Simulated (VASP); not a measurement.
**How biaxial strain in the (001) plane changes BP (F-43m)**

How do the elastic response and the band edges of BP follow biaxial strain in the (001) plane?

Main program and level: VASP 6.6.1; LDA; plane waves and PAW (B, P), in the first sound run; inputs show where later runs differ.

### 1. Starting point

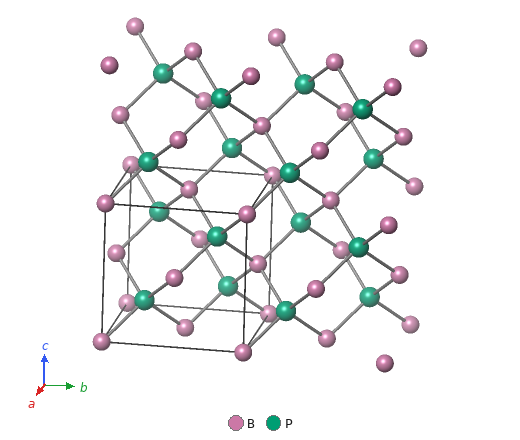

The starting structure, seen slightly off an axis (boron pink, phosphorus teal). 1×2×2 cells are drawn. This picture shows the conventional cell, with its axes. Bonds to atoms that aren't drawn are left out. Some periodic images of atoms are drawn too.

Structure file:

```
B P
1.0
     0.00000    2.26900    2.26900
     2.26900    0.00000    2.26900
     2.26900    2.26900    0.00000
B P
1 1
Cartesian
  0.0000 0.0000 0.0000
  1.1345 1.1345 1.1345
```

### 2. Relax the crystal, LDA

The series starts from the cell that this level prefers, so that zero strain is near zero stress.

This step took 2 runs in a row; the last is shown.

Level: LDA; plane waves and PAW (B, P).

INCAR reads:

```
SYSTEM = BP
PREC = Accurate
ENCUT = 480
EDIFF = 1E-07
NELM = 120
ISMEAR = 0
SIGMA = 0.02
LREAL = .FALSE.
ALGO = Normal
GGA = CA
NBANDS = 10
LASPH = .TRUE.
LORBIT = 11
LWAVE = .FALSE.
LCHARG = .FALSE.
KPAR = 16
IBRION = 2
NSW = 40
ISIF = 3
EDIFFG = -0.005
POTIM = 0.4
```

POSCAR reads:

```
BP
1.0
    0.0000000000      2.2448005768      2.2448005768
    2.2448005768      0.0000000000      2.2448005768
    2.2448005768      2.2448005768      0.0000000000
B P
1 1
Direct
    0.0000000000      0.0000000000      0.0000000000
    0.2500000000      0.2500000000      0.2500000000
```

KPOINTS reads:

```
Automatic mesh
0
Gamma
11 11 11
0 0 0
```

PAW data sets: B and P (LDA family, release 64).

Run with:

```bash
mpirun -np 16 vasp_std
```

Output:

```text
[banner, memory and clock lines left out]
running   16 mpi-ranks, on    1 nodes
[...]
|                                                                             |
|           W    W    AA    RRRRR   N    N  II  N    N   GGGG   !!!           |
|           W    W   A  A   R    R  NN   N  II  NN   N  G    G  !!!           |
|           W    W  A    A  R    R  N N  N  II  N N  N  G       !!!           |
|           W WW W  AAAAAA  RRRRR   N  N N  II  N  N N  G  GGG   !            |
|           WW  WW  A    A  R   R   N   NN  II  N   NN  G    G                |
|           W    W  A    A  R    R  N    N  II  N    N   GGGG   !!!           |
|                                                                             |
|     For optimal performance we recommend to set                             |
|       NCORE = 2 up to number-of-cores-per-socket                            |
|     NCORE specifies how many cores store one orbital (NPAR=cpu/NCORE).      |
|     This setting can greatly improve the performance of VASP for DFT.       |
[...]
|     Unfortunately you need to use the default for GW and RPA                |
|     calculations (for HF NCORE is supported but not extensively tested      |
|     yet).                                                                   |
|                                                                             |

 LDA part: xc-table for (Slater(with rela. corr.)+CA(PZ))
 , standard interpolation
 POSCAR, INCAR and KPOINTS ok, starting setup
[...]
entering main loop
       N       E                     dE             d eps       ncg     rms          rms(c)
DAV:   1     0.771284084350E+01    0.77128E+01   -0.39718E+03  1120   0.680E+02
DAV:   2    -0.147837503994E+02   -0.22497E+02   -0.21399E+02  1566   0.111E+02
DAV:   3    -0.152987166902E+02   -0.51497E+00   -0.51420E+00  1370   0.160E+01
DAV:   4    -0.153005216122E+02   -0.18049E-02   -0.18045E-02  1412   0.108E+00
[...]
DAV:  11    -0.143991051354E+02   -0.18619E-05   -0.59788E-06  1404   0.135E-02    0.373E-02
DAV:  12    -0.143991048169E+02    0.31848E-06   -0.19057E-06  1274   0.627E-03    0.890E-03
DAV:  13    -0.143991048240E+02   -0.71263E-08   -0.64781E-08   640   0.170E-03
   1 F= -.14399105E+02 E0= -.14399105E+02  d E =-.143991E+02
[...]
reached required accuracy - stopping structural energy minimisation
```

It took 2 s on 16 MPI ranks of Intel Xeon Platinum 8259CL at 2.50GHz (Skylake/Cascade Lake), shared host; peak memory 2 GiB; 23 s of CPU time.

Lines that name or quote the potential files are left out of all logs, and their timing lines are given in words.

OUTCAR, selected parts (step 2):

```text
  Total        0.0006740      0.0006740      0.0006740      0.0000000      0.0000000      0.0000000
  in kB        0.0477292      0.0477292      0.0477292      0.0000000      0.0000000      0.0000000
  external PRESSURE =       0.0477292 kB  Pullay stress =       0.0000000 kB

 POSITION                                       TOTAL-FORCE (eV/Angst)
 -----------------------------------------------------------------------------------
      0.00000      0.00000      0.00000        -0.000000     -0.000000     -0.000000
      1.12240      1.12240      1.12240         0.000000      0.000000      0.000000
 -----------------------------------------------------------------------------------
    total drift:                                0.000000      0.000000      0.000000

  FREE ENERGIE OF THE ION-ELECTRON SYSTEM (eV)
  ---------------------------------------------------
  free  energy   TOTEN  =       -14.3991048240 eV

  energy  without entropy=      -14.3991048240  energy(sigma->0) =      -14.39910482

 reached required accuracy - stopping structural energy minimisation

[... 3 further parts left out ...]
[key lines of the parts left out:]
E-fermi :   7.8723
```

Read from the output:

| Item | Value |
| --- | --- |
| energy(sigma→0) of the program | -14.3991 eV |
| stress, compression positive | xx, yy, zz 0.00, 0.00, 0.00 GPa |
| volume | 22.624 Å³ |
| ionic steps | 1 |

### 3. Strain along the normal, LDA

One member in full: the plane is strained by -0.5 %, and the strain along the normal is moved by secant steps until the normal stress is under 0.012 GPa or five steps are spent; the atoms relax at each step.

This step took 3 runs, each at a new trial strain with the atoms of the one before; the last is shown.

Level: LDA; plane waves and PAW (B, P); cell typed or built by script.

INCAR, as its differences from that of step 2:

```diff
@@ -15,7 +15,7 @@
 LCHARG = .FALSE.
-KPAR = 16
-IBRION = 2
-NSW = 40
-ISIF = 3
-EDIFFG = -0.005
-POTIM = 0.4
+KPAR = 4
+IBRION = 1
+NSW = 25
+ISIF = 2
+EDIFFG = -0.004
+POTIM = 0.3
```

POSCAR reads:

```
BP
1.0
    0.0000000000      2.2335765740      2.2500824910
    2.2335765740      0.0000000000      2.2500824910
    2.2335765740      2.2335765740      0.0000000000
B P
1 1
Direct
    0.0000000000      0.0000000000      0.0000000000
    0.2500000000      0.2500000000      0.2500000000
```

KPOINTS is that of step 2.

Run with:

```bash
mpirun -np 4 vasp_std
```

Output:

```text
[banner, memory and clock lines left out]
running    4 mpi-ranks, on    1 nodes
[...]
LDA part: xc-table for (Slater(with rela. corr.)+CA(PZ))
 , standard interpolation
 POSCAR, INCAR and KPOINTS ok, starting setup
[...]
entering main loop
       N       E                     dE             d eps       ncg     rms          rms(c)
DAV:   1     0.619232082172E+01    0.61923E+01   -0.38223E+03  2528   0.674E+02
DAV:   2    -0.148255253324E+02   -0.21018E+02   -0.20100E+02  3640   0.108E+02
DAV:   3    -0.153158371930E+02   -0.49031E+00   -0.48905E+00  3056   0.154E+01
DAV:   4    -0.153178192506E+02   -0.19821E-02   -0.19818E-02  3120   0.110E+00
[...]
DAV:  11    -0.143976085380E+02   -0.18152E-05   -0.59225E-06  3112   0.134E-02    0.376E-02
DAV:  12    -0.143976082335E+02    0.30450E-06   -0.18709E-06  2840   0.624E-03    0.905E-03
DAV:  13    -0.143976082403E+02   -0.67952E-08   -0.60967E-08  1418   0.167E-03
   1 F= -.14397608E+02 E0= -.14397608E+02  d E =-.143976E+02
 BRION: g(F)=  0.170E-51 g(S)=  0.000E+00
 reached required accuracy - stopping structural energy minimisation
```

The job ended after 5.2 s (4 MPI ranks; peak memory 0.51 GiB; 18 s of CPU time).

OUTCAR, selected parts (step 3):

```text
  Total        0.2877897      0.2877897     -0.0000309      0.0000000      0.0000000     -0.0000000
  in kB       20.5378829     20.5378829     -0.0022052      0.0000000      0.0000000     -0.0000000
  external PRESSURE =      13.6911868 kB  Pullay stress =       0.0000000 kB

 POSITION                                       TOTAL-FORCE (eV/Angst)
 -----------------------------------------------------------------------------------
      0.00000      0.00000      0.00000        -0.000000     -0.000000     -0.000000
      1.11679      1.11679      1.12504         0.000000      0.000000      0.000000
 -----------------------------------------------------------------------------------
    total drift:                               -0.000000     -0.000000      0.000000

  FREE ENERGIE OF THE ION-ELECTRON SYSTEM (eV)
  ---------------------------------------------------
  free  energy   TOTEN  =       -14.3976082403 eV

  energy  without entropy=      -14.3976082403  energy(sigma->0) =      -14.39760824

[... 1 part as in an earlier step ...]

[... 3 further parts left out ...]
[key lines of the parts left out:]
E-fermi :   8.0848
```

Numbers from this step:

* energy(sigma→0) of the program: -14.3976 eV
* stress, compression positive: xx, yy, zz 2.05, 2.05, 0.00 GPa
* ionic steps: 1

### 4. Band edges, HSE06

Short lines in KPOINTS_OPT sample the zone centre along and across the axis, for masses, and the other valleys.

Level: HSE06; plane waves and PAW (B, P); cell typed or built by script.

INCAR reads:

```
SYSTEM = BP
PREC = Accurate
ENCUT = 480
EDIFF = 1E-06
NELM = 100
ISMEAR = 0
SIGMA = 0.02
LREAL = .FALSE.
ALGO = Normal
LHFCALC = .TRUE.
AEXX = 0.25
GGA = PE
HFSCREEN = 0.2
LASPH = .TRUE.
NBANDS = 9
PRECFOCK = Fast
LWAVE = .FALSE.
LCHARG = .FALSE.
KPAR = 4
```

POSCAR is that of step 3.

KPOINTS reads:

```
Automatic mesh
0
Gamma
6 6 6
0 0 0
```

KPOINTS_OPT reads:

```
Line mode
6
Line-mode
Reciprocal
  0.00000000   0.00000000   0.00000000
  0.01790559   0.01790559   0.00000000

  0.00000000   0.00000000   0.00000000
  0.00000000  -0.01777424  -0.01777424

  0.31000000   0.31000000   0.00000000
  0.50000000   0.50000000   0.00000000

  0.00000000   0.31000000   0.31000000
  0.00000000   0.50000000   0.50000000

  0.45000000   0.45000000   0.45000000
  0.50000000   0.50000000   0.50000000

  0.45000000   0.00000000   0.00000000
  0.50000000   0.00000000   0.00000000

  0.42500000   0.42500000   0.00000000
  0.42500000   0.44277424   0.01777424

  0.50000000   0.50000000   0.50000000
  0.48743172   0.51256828   0.50000000
```

Run with:

```bash
mpirun -np 4 vasp_std
```

Output:

```text
[banner, memory and clock lines left out]
running    4 mpi-ranks, on    1 nodes
[...]
|                                                                             |
|               ----> ADVICE to this user running VASP <----                  |
|                                                                             |
|     You enforced a specific xc type in the INCAR file but a different       |
|     [... a line on the potential file left out ...]
|     I HOPE YOU KNOW WHAT YOU ARE DOING!                                     |
|                                                                             |

 LDA part: xc-table for (Slater+PW92), standard interpolation
 found WAVECAR, reading the header
 POSCAR, INCAR and KPOINTS ok, starting setup
[...]
reading WAVECAR
 the WAVECAR file was read successfully
 initial charge from wavefunction
 entering main loop
       N       E                     dE             d eps       ncg     rms          rms(c)
DAV:   1    -0.149728837148E+02   -0.14973E+02   -0.65788E-01   564   0.741E+00    0.358E+00
DAV:   2    -0.149764239086E+02   -0.35402E-02   -0.13208E-02   734   0.897E-01    0.235E+00
DAV:   3    -0.149754714238E+02    0.95248E-03   -0.50567E-04   732   0.164E-01    0.133E+00
DAV:   4    -0.149751244306E+02    0.34699E-03   -0.12088E-04   616   0.876E-02    0.749E-01
[...]
DAV:   8    -0.149749500728E+02    0.39383E-05   -0.14693E-06   430   0.111E-02    0.756E-02
DAV:   9    -0.149749489702E+02    0.11026E-05   -0.57425E-07   321   0.667E-03    0.424E-02
DAV:  10    -0.149749487263E+02    0.24386E-06   -0.19987E-07   304   0.380E-03
   1 F= -.14974949E+02 E0= -.14974949E+02  d E =-.636584E-27
 Start KPOINTS_OPT (optional k-point list driver)
k-point batch [1-30\48]
       N       E                     dE             ncg
DAV:   1     0.124314913011E+04   -0.40653E+04      540
DAV:   2     0.425651930331E+03   -0.81750E+03      854
DAV:   3     0.360363997225E+03   -0.65288E+02      674
DAV:   4     0.359783719227E+03   -0.58028E+00      759
DAV:   5     0.359777154149E+03   -0.65651E-02      816
DAV:   6     0.359777117157E+03   -0.36993E-04      732
DAV:   7     0.359777116873E+03   -0.28419E-06      797
k-point batch [31-48\48]
       N       E                     dE             ncg
DAV:   1     0.429091992724E+04   -0.56034E+04      332
DAV:   2     0.384873721922E+04   -0.44218E+03      445
DAV:   3     0.382436557843E+04   -0.24372E+02      403
DAV:   4     0.382419873026E+04   -0.16685E+00      479
DAV:   5     0.382419776518E+04   -0.96508E-03      504
DAV:   6     0.382419776291E+04   -0.22713E-05      504
DAV:   7     0.382419776290E+04   -0.48126E-08      464
```

Wall time 2.1 min (4 MPI ranks); peak memory 0.97 GiB; 8.2 min of CPU time.

From OUTCAR (step 4):

```text
  LATTYP: Found a body centered tetragonal cell.
 ALAT       =     3.1587542835
 C/A-ratio  =     1.4246644652

 Subroutine GETGRP returns: Found  8 space group operations
 (whereof  8 operations were pure point group operations)

The static configuration has the point symmetry D_2d.

 Found     30 irreducible k-points:

   k-points           NKPTS =     30   k-points in BZ     NKDIM =    216   number of bands    NBANDS=      9

   dimension x,y,z NGX =    24 NGY =   24 NGZ =   24
   dimension x,y,z NGXF=    48 NGYF=   48 NGZF=   48

   ENCUT  =  480.0 eV  35.28 Ry    5.94 a.u.   5.66  5.66  5.64*2*pi/ulx,y,z

   NELECT =       8.0000    total number of electrons

  exchange ACFDT corr.  =         0.00000000  see jH, gK, PRB 81, 115126

 E-fermi :   7.7998

 k-point     1 :       0.0000    0.0000    0.0000
  band No.  band energies     occupation
      1      -9.8370      2.00000
      2       7.5754      2.00000
      3       7.6535      2.00000
      4       7.6535      2.00000
      5      12.0355      0.00000
      6      12.0355      0.00000
      7      12.0767      0.00000
      8      16.9751      0.00000
      9      20.5572      0.00000

 k-point     2 :       0.1667   -0.0000    0.0000
  band No.  band energies     occupation
      1      -9.2728      2.00000
      2       4.4782      2.00000
      3       6.8662      2.00000
      4       6.9340      2.00000
      5      12.7610      0.00000
      6      13.0400      0.00000
      7      13.0567      0.00000
      8      18.1987      0.00000
      9      19.7742      0.00000

 POSITION                                       TOTAL-FORCE (eV/Angst)
 -----------------------------------------------------------------------------------
      0.00000      0.00000      0.00000        -0.000000     -0.000000      0.000000
      1.11679      1.11679      1.12504         0.000000      0.000000     -0.000000
 -----------------------------------------------------------------------------------
    total drift:                                0.000000      0.000000      0.000000

  FREE ENERGIE OF THE ION-ELECTRON SYSTEM (eV)
  ---------------------------------------------------
  free  energy   TOTEN  =       -14.9749487263 eV

  energy  without entropy=      -14.9749487263  energy(sigma->0) =      -14.97494873

[... 1 part as in an earlier step ...]

[... 7 further parts left out ...]
```

Numbers from this step:

| Quantity | Value |
| --- | --- |
| energy(sigma→0) of the program | -14.9749 eV |

(Continued in part 2 of 2.)

[Lines on the potential files, build, host, timing and source positions are cut from VASP's logs without a mark.]

[Logs are printed without paths, hosts, clocks, repeated set-up lines and the standing remarks that a program may print on its own settings, such as how far it seeks lower states.]

[Hosts, paths, dates, database ids (printed as entryN), source tags and the programs' standing remarks are cut or masked in the printed files.]

[In band tables of VASP the shares of atoms and orbitals are scaled to a sum of 1 inside the atoms' spheres.]
